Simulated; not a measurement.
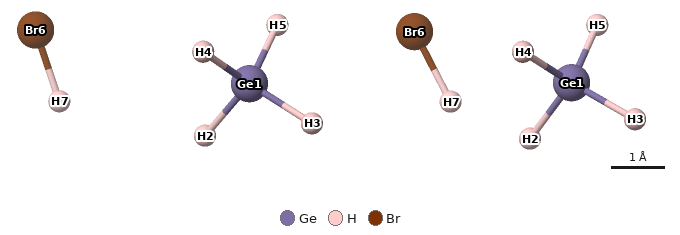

Two geometries of GeH₅Br, drawn at one scale. One is the start of a relaxation, the other its converged end. A ball-and-stick model, seen at a tilt.

Computed with RHF/def2-mTZVP. Settings: no spin polarisation; force threshold 0.03 eV/Å; at most 50 steps.

Which of the two is the end point?

The left one is the relaxed one. The run was meant to prepare an end point of a later path (reaction) calculation, from a guessed geometry; whether the relaxed structure still is that end point isn't judged here. The largest move after the best rigid fit is that of H7, 1.18 Å. By element the largest moves are H 1.18 Å, Br 0.89 Å, Ge 0.41 Å. Near-neighbour distances that change, for instance: Br6–H7 1.494 → 1.420 Å, Ge1–H2 1.546 → 1.536 Å. After 8 geometry steps the energy has fallen by 25.7 kJ/mol. Largest force component: 1.8 eV/Å at the start, 0.016 eV/Å at the end. The forces were under the threshold at step 5 (counted from 0), but the run went on from there. Cost: 7.2 s on 1 thread of AMD EPYC 9R45 96-Core Processor (Zen 5), with other jobs on the host, peak memory 0.2 GiB.

Limits of the set-up: Hartree-Fock leaves out electron correlation.
